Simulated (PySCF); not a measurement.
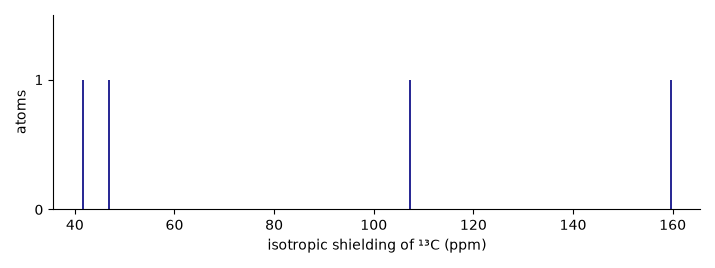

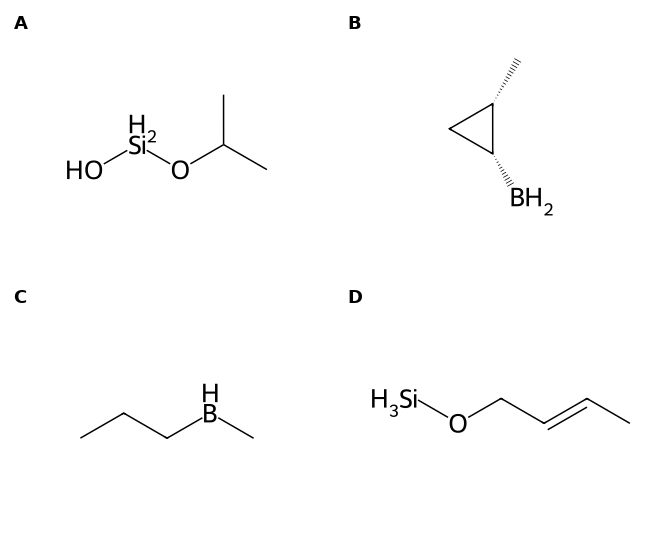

The sticks are computed shieldings of one of the molecules, for one fixed geometry (PBE0-D3(BJ)/def2-SVP) with near-equal lines merged to their mean. Low shielding means a high chemical shift. Method: GIAO LDA/pcSseg-1 NMR shielding, non-relativistic, gas phase (PySCF 2.14.0).

### Match the spectrum to a structure.

D, `C/C=C/CO[SiH3]`. Its 4 C atoms give lines at 41.6, 46.8, 107.4, 159.7 ppm.

Run times: 4 timed runs behind this (LDA/pcSseg-1 NMR shielding; inputs of 14 to 16 atoms) took 12 to 21 s of wall time each, on one thread (processor not recorded).
